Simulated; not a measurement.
## Te2Pt monolayer (2H) under uniaxial strain along the armchair direction, normal to a, with the width clamped

Wanted: the shifts of the zone-centre modes of Te2Pt monolayer (2H) with strain.

Program: an electronic-structure code. Level of theory: DFT PBE, scalar-relativistic, plane waves, PAW; PAW set soft_1. Results are calculated unless marked as measured.

## Step 1: The structure

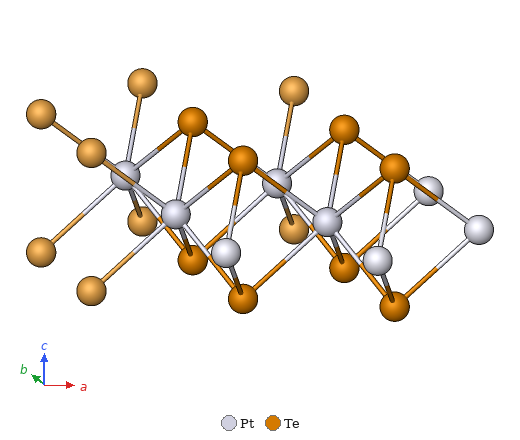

The starting structure, seen slightly off an axis (platinum light grey, tellurium orange). 2×2×1 cells are drawn. Some periodic images of atoms are drawn too.

The cell holds 3 atoms: 1 Pt and 2 Te. Its edges and angles: a = 3.880 Å, b = 3.880 Å, c = 31.000 Å, α = 90.0°, β = 90.0°, γ = 120.0°. Vacuum lies along c. The height across the vacuum is the one that the program set for its solve, not the one typed.

## Step 2: A rough relaxation first

A rough relaxation comes first, because large forces or stress need no tight tolerances yet. The program lengthens the typed cell of 20.0 Å along the normal to 31.0 Å, as its cut-off of the electrostatics needs, and moves no atom.

File input.yaml:

```yaml
crystal:
  lattice:
    - [3.88, 0.0, 0.0]
    - [-1.94, 3.36018, 0.0]
    - [0.0, 0.0, 20.0]
  atoms:
    - { symbol: Pt, position: [0.333333, 0.666667, 0.5] }
    - { symbol: Te, position: [0.666667, 0.333333, 0.59] }
    - { symbol: Te, position: [0.666667, 0.333333, 0.41] }
  periodic: [true, true, false]
kpoints:
  mp_grid: { grid: [6, 6, 1] }
hamiltonian:
  xc: pbe
  pseudopotentials: { kind: paw, paw: { folder: soft_1 } }
scf:
  occupations: { method: gaussian, width: 0.1 }
output:
  forces: true
  stress: true
  eigenvalues: true
relax:
  adjacent_minimum: "off"
  f_tol: 0.05
  max_steps: 80
  cell: { stress_2d_tol: 0.02 }
```

On the command line:

```sh
$ dft run input.yaml --threads 4 --pin off --max-ram 16384MiB --backend cpu --events-out ev --progress --plain --runs-dir out
```

Numbers of over 12 decimals in the logs are rounded to 6 here.

Output:

```text
[...]
F+E_penalty+E_count = -26485.01316735 eV   max|allowed force component| = 1.180e-5 eV/Å   (the final SCF, on the basis selected at the relaxed cell)
  cell:  # Å, volume = 401.6891 Å³
    - [3.868110, 0, 0]
    - [-1.934055, 3.349882, 0]
    - [0, 0, 31.0]
  atoms:
    - { symbol: Pt, position: [0.333333, 0.666667, 0.322581] }
    - { symbol: Te, position: [0.666667, 0.333333, 0.373364] }
    - { symbol: Te, position: [0.666667, 0.333333, 0.271797] }
[key lines of the parts left out:]
SCF converged after 6 iterations
Free energy (F): -26485.013167 eV
Fermi energy:    -4.185262 eV
P = ½ c Tr σ = 0.0039 N/m
```

The job ended after 19 s (4 threads of Arm Neoverse V1, shared host; peak memory 0.69 GiB).

Relaxation path:

| step | energy less that of the first step (eV) | largest force component (eV/Å) | volume (Å³) |
| --- | --- | --- | --- |
| 1 | 0.0000 | 1.7383 | 404.16 |
| 2 | -0.4524 | 0.2312 | 398.33 |
| 3 | -0.4570 | 0.1089 | 399.92 |
| 4 | -0.4581 | 0.0007 | 400.63 |
| 5 | -0.4582 | 0.0019 | 401.25 |
| 6 | -0.4582 | 0.0001 | 401.69 |
| 7* | -0.4580 | 0.0000 | 401.69 |

Relaxation steps marked * repeat the geometry before them on a plane-wave basis chosen anew for their cell, so energy and pressure can jump there.

Forces are held to the 12 operations that the run works with; a distortion that breaks them can't arise in this run.

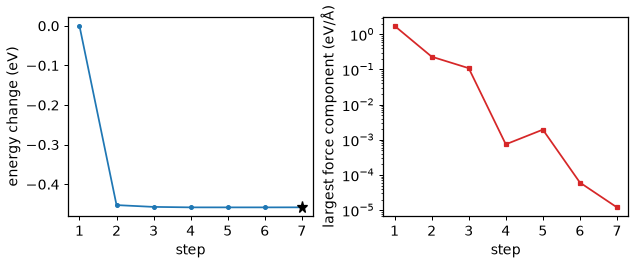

Energy and largest force along the relaxation. Stars mark steps on a basis chosen anew.

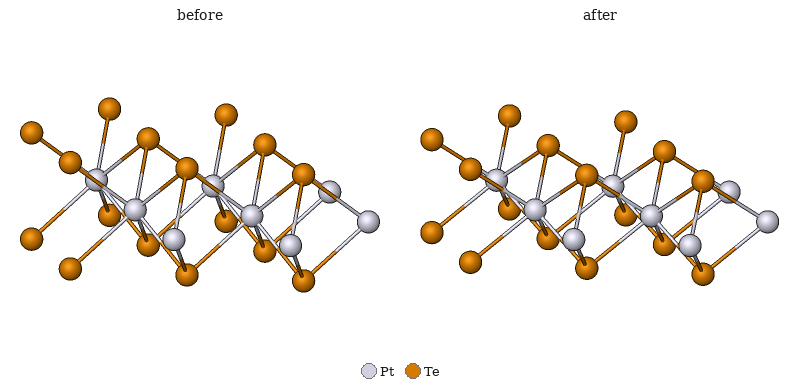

The structure before and after the relaxation, drawn at the same scale.

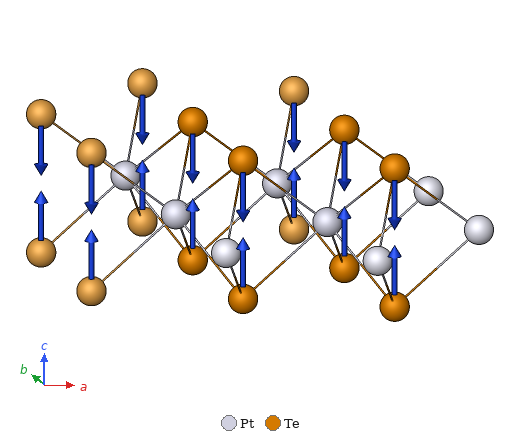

Displacements in the relaxation, exaggerated, measured against the changing cell; the longest in the cell stands for 0.23 Å. 2×2×1 cells are drawn. Some periodic images of atoms are drawn too.

| cell as run | before | after | change |
| --- | --- | --- | --- |
| a (Å) | 3.880 | 3.868 | -0.3 % |
| b (Å) | 3.880 | 3.868 | -0.3 % |

The atoms that moved most (Å, along periodic axes as changes of fractional coordinates times the final cell, across vacuum about the mean position):

| atom | dx | dy | dz | length |
| --- | --- | --- | --- | --- |
| Te2 | 0.000 | 0.000 | -0.226 | 0.226 |
| Te3 | 0.000 | 0.000 | 0.226 | 0.226 |

Final coordinates:

```
Pt Te
1.0
     3.86811    0.00000    0.00000
    -1.93406    3.34988    0.00000
     0.00000    0.00000   31.00000
Pt Te
1 2
Direct
  0.33333 0.66667 0.32258
  0.66667 0.33333 0.37336
  0.66667 0.33333 0.27180
```

This step gave:

```yaml
gap_on_the_k_mesh: 0 eV
area_per_atom: 4.319 Å²
```

The relaxation ends with a largest force component of 1.2e-5 eV/Å.

## Step 3: Bringing the structure to rest

The cell and atoms are relaxed, since residual forces and stress would shift the frequencies.

File input.yaml:

```yaml
crystal:
  lattice:
    - [3.8681101695, 0.0, 0.0]
    - [-1.9340550848, 3.3498816714, 0.0]
    - [0.0, 0.0, 31.0]
  atoms:
    - { symbol: Pt, position: [0.3333333333, 0.6666666667, 0.3225806452] }
    - { symbol: Te, position: [0.6666666667, 0.3333333333, 0.3733643504] }
    - { symbol: Te, position: [0.6666666667, 0.3333333333, 0.2717969399] }
  periodic: [true, true, false]
kpoints:
  mp_grid: { grid: [12, 12, 1] }
hamiltonian:
  xc: pbe
  pseudopotentials: { kind: paw, paw: { folder: soft_1 } }
scf:
  occupations: { method: gaussian, width: 0.1 }
output:
  forces: true
  stress: true
  eigenvalues: true
  write_density: true
  write_potential: true
  elf: true
  volumetric_format: npy
relax:
  adjacent_minimum: "off"
  f_tol: 0.005
  max_steps: 80
  cell: { stress_2d_tol: 0.02 }
```

Output:

```text
[...]
Crystal: 3 atoms, lattice volume = 401.689 Å³
Basis set: ecut = 420 eV, 7903 PW (Γ), exchange–correlation on 54×54×432 points (8 copies of the dense FFT grid, shifted against one another)
Bands: 30, of which v1, the nominal top of the filled ones, is band 25 counted from 1 (24 counted from 0)
Symmetry: 12 space group operations
[...]
k-points: 19 of 144 (time reversal used)
[...]
SCF iter  10: F=-26485.006538 eV  HF=-26485.006538 eV  |F-HF|=1.95e-9  |Δ(HF+E_count)|=   9.12e-9  Δρ=1.87e-7  dr2=3.69e-10  ethr=9.55e-12  ⟨swp⟩=10.2  Hψ=4501  notcnv=0
SCF 1 converged in 10 iterations: F = -26485.006538 eV  dr2 = 3.69e-10
[...]
relax step   1: F+E_penalty+E_count = -26485.00653824 eV  Δ(F+E_penalty+E_count) = +0.000e0 eV  max|allowed force component| = 1.149e-1 eV/Å  Δτ_max = 0.0000 Å  P = +0.288 N/m  Ω = 401.689 Å³  fix = [c, alpha, beta]  reactions: c +0.000 N/m  (10 SCF iters, dr2 threshold 1.00e-7 eV, accepted)
Crystal: 3 atoms, lattice volume = 407.036 Å³
Basis set: ecut = 420 eV, 8011 PW (Γ), exchange–correlation on 54×54×432 points (8 copies of the dense FFT grid, shifted against one another)
[...]
SCF iter   6: F=-26485.006263 eV  HF=-26485.006262 eV  |F-HF|=3.17e-7  |Δ(HF+E_count)|=   4.20e-6  Δρ=3.83e-6  dr2=1.13e-7  ethr=6.00e-10  ⟨swp⟩=23.4  Hψ=6378  notcnv=0
SCF 2 converged in 6 iterations: F = -26485.006263 eV  dr2 = 1.13e-7
relax step   2: F+E_penalty+E_count = -26485.00626262 eV  Δ(F+E_penalty+E_count) = +2.756e-4 eV  max|allowed force component| = 2.482e-1 eV/Å  Δτ_max = 0.0440 Å  P = +0.720 N/m  Ω = 407.036 Å³  energy of the carried Pulay correction = -2.621e-4 eV  fix = [c, alpha, beta]  (6 SCF iters, dr2 threshold 3.00e-7 eV, rejected (line search))
Crystal: 3 atoms, lattice volume = 405.890 Å³
Basis set: ecut = 420 eV, 7999 PW (Γ), exchange–correlation on 54×54×432 points (8 copies of the dense FFT grid, shifted against one another)
[...]
SCF iter  10: F=-26485.010986 eV  HF=-26485.010986 eV  |F-HF|=5.82e-11  |Δ(HF+E_count)|=  7.28e-12  Δρ=1.42e-8  dr2=1.66e-12  ethr=1.00e-12  ⟨swp⟩=13.1  Hψ=4005  notcnv=0
SCF 3 converged in 10 iterations: F = -26485.010986 eV  dr2 = 1.66e-12
relax step   3: F+E_penalty+E_count = -26485.01098592 eV  Δ(F+E_penalty+E_count) = -4.448e-3 eV  max|allowed force component| = 6.673e-3 eV/Å  Δτ_max = 0.0210 Å  P = +0.258 N/m  Ω = 405.890 Å³  energy of the carried Pulay correction = -2.062e-4 eV  fix = [c, alpha, beta]  reactions: c +0.000 N/m  (10 SCF iters, accepted)
[...]
relax step   4: F+E_penalty+E_count = -26485.01156702 eV  Δ(F+E_penalty+E_count) = -5.811e-4 eV  max|allowed force component| = 2.134e-2 eV/Å  Δτ_max = 0.0072 Å  P = +0.091 N/m  Ω = 408.485 Å³  energy of the carried Pulay correction = -3.325e-4 eV  fix = [c, alpha, beta]  reactions: c +0.000 N/m  (5 SCF iters, dr2 threshold 9.63e-8 eV, accepted)
[...]
relax step   5: F+E_penalty+E_count = -26485.01160582 eV  Δ(F+E_penalty+E_count) = -3.880e-5 eV  max|allowed force component| = 5.387e-4 eV/Å  Δτ_max = 0.0007 Å  P = +0.003 N/m  Ω = 408.995 Å³  energy of the carried Pulay correction = -3.573e-4 eV  fix = [c, alpha, beta]  reactions: c +0.000 N/m  (5 SCF iters, dr2 threshold 2.85e-8 eV, accepted)
[...]
SCF iter   8: F=-26485.011951 eV  HF=-26485.011951 eV  |F-HF|=4.95e-10  |Δ(HF+E_count)|=  9.53e-10  Δρ=7.77e-9  dr2=8.49e-13  ethr=1.00e-12  ⟨swp⟩=14.4  Hψ=3926  notcnv=0
SCF 6 converged in 8 iterations: F = -26485.011951 eV  dr2 = 8.49e-13
relax step   6: F+E_penalty+E_count = -26485.01195110 eV  Δ(F+E_penalty+E_count) = -3.453e-4 eV  max|allowed force component| = 6.978e-4 eV/Å  Δτ_max = 0.0000 Å  P = +0.001 N/m  Ω = 408.995 Å³  fix = [c, alpha, beta]  reactions: c +0.000 N/m  stress off target by 1.22e-3 N/m on what of the cell is left free  SCF on the basis re-selected at this cell (its energy is not comparable with the rows above)  (8 SCF iters)
basis re-selected at this cell: Δ(F+E_penalty+E_count) = -3.453e-4 eV, ΔP = -0.002 N/m vs the last step (what re-selecting the basis moved, of the pressure what is left beyond the Pulay correction that the steps carried, after the strain that the cell walked since its last selection, with what the two solves' SCF thresholds leave and, on support functions, any second-order correction that the steps lacked; it is no m [...]
SCF converged after 8 iterations
Free energy (F): -26485.011951 eV
[...]
Internal energy: -26484.998806 eV  (E = F + TS)
E sigma→0 (E₀):  -26485.005379 eV
Entropy (-TS):   -0.013145 eV (-4.382 meV/atom)
Fermi energy:    -4.071858 eV
[...]
--- Forces (eV/Å), atoms counted from 1 ---
  atom   1  Pt     0.00000000    -0.00000000    -0.00000000
  atom   2  Te     0.00000000    -0.00000000    -0.00069778
  atom   3  Te     0.00000000    -0.00000000     0.00069778
  max |Σ_I F_I| component: 9.25e-17 eV/Å
--- 2D stress c σ (N/m, compression-positive) ---
        0.001221       0.000000       0.000000
        0.000000       0.001221       0.000000
        0.000000       0.000000       0.000000
  P = ½ c Tr σ = 0.0012 N/m
--- Band table (eV; the first three rows and the last of 19) ---
  k-point 0: bands = [... 21 lower, -6.7784, -5.3370, -3.2449, -3.2449, -3.2094, -3.2094, -1.5859 (-1.5859°), -0.4843, ... 1 higher]
  k-point 1: bands = [... 21 lower, -6.8353, -5.2537, -3.7371, -3.5570, -3.4386, -3.1759, -1.1386 (-1.1386°), -0.3732, ... 1 higher]
  k-point 2: bands = [... 21 lower, -7.0140, -5.1869, -4.5270, -4.1001, -3.9170, -3.0916, -0.6058 (-0.6060°), -0.1291, ... 1 higher]
  k-point 18: bands = [... 21 lower, -7.4436, -7.3585, -7.2830, -5.3698, -4.1205, -2.7054, -0.8102, -0.2772, ... 1 higher]
  ° read free of the cell's end (the report's vacuum.weakly_bound_levels)
--- Relaxed structure (5 steps of the walk, 4 accepted, 1 SCFs on fresh bases) ---
[...]
cell:  # Å, volume = 408.9952 Å³
    - [3.903130, 2.912882602312664e-11, 0.0]
    - [-1.951565, 3.380209, 0.0]
    - [0.0, 0.0, 31.0]
  atoms:
    - { symbol: Pt, position: [0.333333, 0.666667, 0.322581] }
    - { symbol: Te, position: [0.666667, 0.333333, 0.372476] }
    - { symbol: Te, position: [0.666667, 0.333333, 0.272685] }
```

The job ended after 51 s (4 threads; peak memory 0.77 GiB; 3.3 min of CPU time).

Relaxation path:

| step | energy less that of the first step (eV) | largest force component (eV/Å) | volume (Å³) |
| --- | --- | --- | --- |
| 1 | 0.0000 | 0.1149 | 401.69 |
| 2 | 0.0003 | 0.2482 | 407.04 |
| 3 | -0.0044 | 0.0067 | 405.89 |
| 4 | -0.0050 | 0.0213 | 408.49 |
| 5 | -0.0051 | 0.0005 | 409.00 |
| 6* | -0.0054 | 0.0007 | 409.00 |

Relaxation steps marked * repeat the geometry before them on a plane-wave basis chosen anew for their cell, so energy and pressure can jump there. Relaxation step 2 was tried and not accepted.

Forces are held to the 12 operations that the run works with; a distortion that breaks them can't arise in this run.

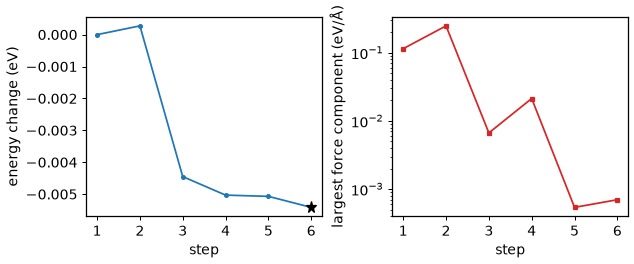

Energy and largest force along the relaxation. Stars mark steps on a basis chosen anew.

| cell as run | before | after | change |
| --- | --- | --- | --- |
| a (Å) | 3.868 | 3.903 | +0.9 % |
| b (Å) | 3.868 | 3.903 | +0.9 % |

The atoms that moved most (Å, along periodic axes as changes of fractional coordinates times the final cell, across vacuum about the mean position):

| atom | dx | dy | dz | length |
| --- | --- | --- | --- | --- |
| Te3 | 0.000 | 0.000 | 0.028 | 0.028 |
| Te2 | 0.000 | 0.000 | -0.028 | 0.028 |

Final coordinates:

```xyz
3
Lattice="3.9031 0.0000 0.0000 -1.9516 3.3802 0.0000 0.0000 0.0000 31.0000" Properties=species:S:1:pos:R:3
Pt    0.0000    2.2535   10.0000
Te    1.9516    1.1267   11.5468
Te    1.9516    1.1267    8.4532
```

This step gave:

| Quantity | Value |
| --- | --- |
| area per atom | 4.398 Å² |

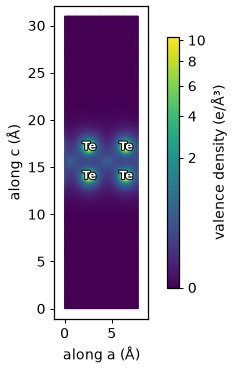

Valence density in the ac plane at fractional y = 0.333, with atoms of Te within 0.2 Å of it. It is the smooth field of the valence electrons, not physical close to the nuclei. The colour scale is stretched toward low values.

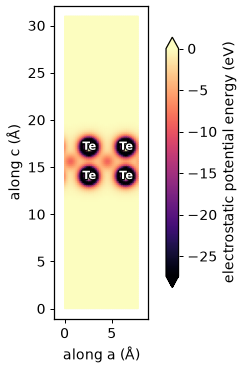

Electrostatic potential energy in the ac plane at fractional y = 0.333, with atoms of Te within 0.2 Å of it. With pseudopotentials it is smooth inside the atoms' cores, unlike the true potential.

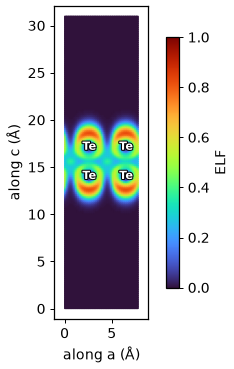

ELF in the ac plane at fractional y = 0.333, with atoms of Te within 0.2 Å of it. It is the smooth field of the valence electrons, not physical close to the nuclei.

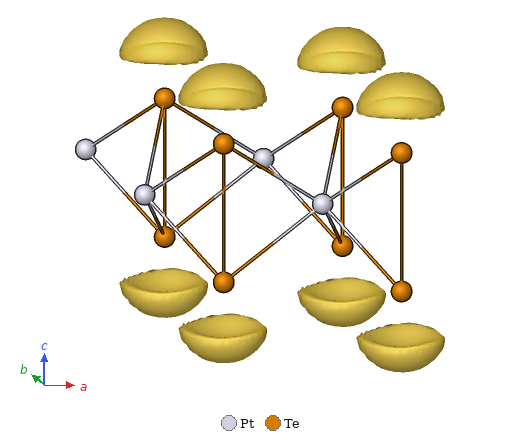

Surface of ELF = 0.74. 2×2×1 cells are drawn.

The relaxation ends with a largest force component of 7.0e-4 eV/Å.

## Step 4: Tight relaxation

Phonons need small forces and stress, so the relaxation is finished with tight tolerances on 12×12×1 k points.

input.yaml, the sections that differ from step 3:

```yaml
crystal:
  lattice:
    - [3.9031295498, 0.0, 0.0]
    - [-1.9515647749, 3.3802093444, 0.0]
    - [0.0, 0.0, 31.0]
  atoms:
    - { symbol: Pt, position: [0.3333333333, 0.6666666667, 0.3225806452] }
    - { symbol: Te, position: [0.6666666667, 0.3333333333, 0.3724764923] }
    - { symbol: Te, position: [0.6666666667, 0.3333333333, 0.272684798] }
  periodic: [true, true, false]
scf:
  occupations: { method: methfessel_paxton, width: 0.2 }
relax:
  adjacent_minimum: "off"
  f_tol: 0.001
  max_steps: 60
  cell: { stress_2d_tol: 0.002 }
# kpoints, hamiltonian, output: as in step 3
```

Output:

```text
[...]
Crystal: 3 atoms, lattice volume = 408.995 Å³
Basis set: ecut = 420 eV, 8071 PW (Γ), exchange–correlation on 54×54×432 points (8 copies of the dense FFT grid, shifted against one another)
Bands: 30, of which v1, the nominal top of the filled ones, is band 25 counted from 1 (24 counted from 0)
Symmetry: 12 space group operations
[...]
° read free of the cell's end (the report's vacuum.weakly_bound_levels)
--- Relaxed structure (4 steps of the walk, 3 accepted, 1 SCFs on fresh bases) ---
[...]
cell:  # Å, volume = 409.0891 Å³
    - [3.903577, 0.0, 0]
    - [-1.951789, 3.380597, 0]
    - [0, 0, 31.0]
  atoms:
    - { symbol: Pt, position: [0.333333, 0.666667, 0.322581] }
    - { symbol: Te, position: [0.666667, 0.333333, 0.372454] }
    - { symbol: Te, position: [0.666667, 0.333333, 0.272707] }
[key lines of the parts left out:]
SCF converged after 10 iterations
Free energy (F): -26485.006065 eV
Fermi energy:    -4.065898 eV
P = ½ c Tr σ = 0.0017 N/m
```

Run time: 41 s. Hardware: 4 threads; peak memory 0.78 GiB; 2.7 min of CPU time.

Little changed from the start: no atom moved by 0.005 Å and no cell edge by 0.1 %.

Numbers from this step:

| Property | Result |
| --- | --- |
| area per atom | 4.399 Å² |

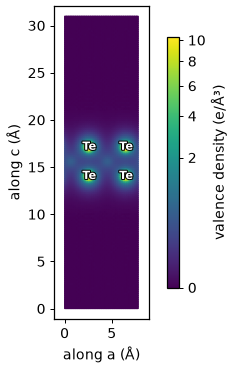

Valence density in the ac plane at fractional y = 0.333, with atoms of Te within 0.2 Å of it. It is the smooth field of the valence electrons, not physical close to the nuclei. The colour scale is stretched toward low values.

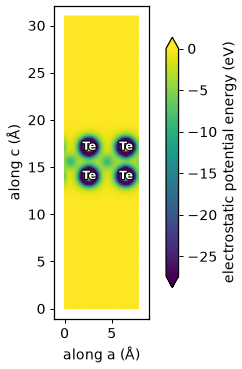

Electrostatic potential energy in the ac plane at fractional y = 0.333, with atoms of Te within 0.2 Å of it. With pseudopotentials it is smooth inside the atoms' cores, unlike the true potential.

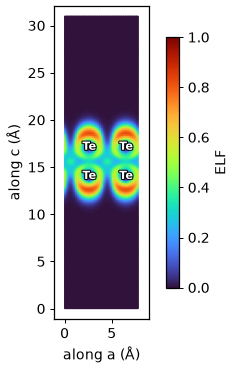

ELF in the ac plane at fractional y = 0.333, with atoms of Te within 0.2 Å of it. It is the smooth field of the valence electrons, not physical close to the nuclei.

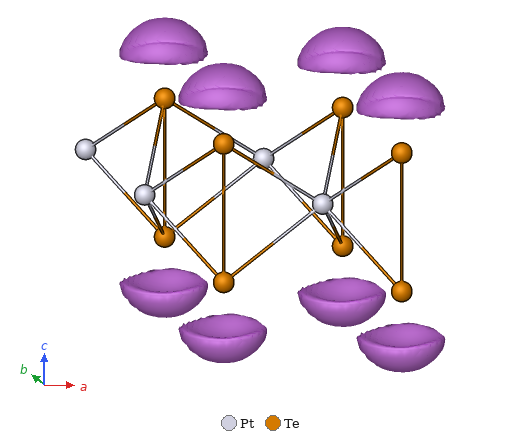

Surface of ELF = 0.74. 2×2×1 cells are drawn.

The largest force component left is 0.19 meV/Å, within the tolerances set.

(Continued in part 2 of 2.)

[Logs are printed without paths, hosts, clocks, repeated set-up lines and the standing remarks that a program may print on its own settings, such as how far it seeks lower states.]

[Hosts, paths, dates, database ids (printed as entryN), source tags and the programs' standing remarks are cut or masked in the printed files.]
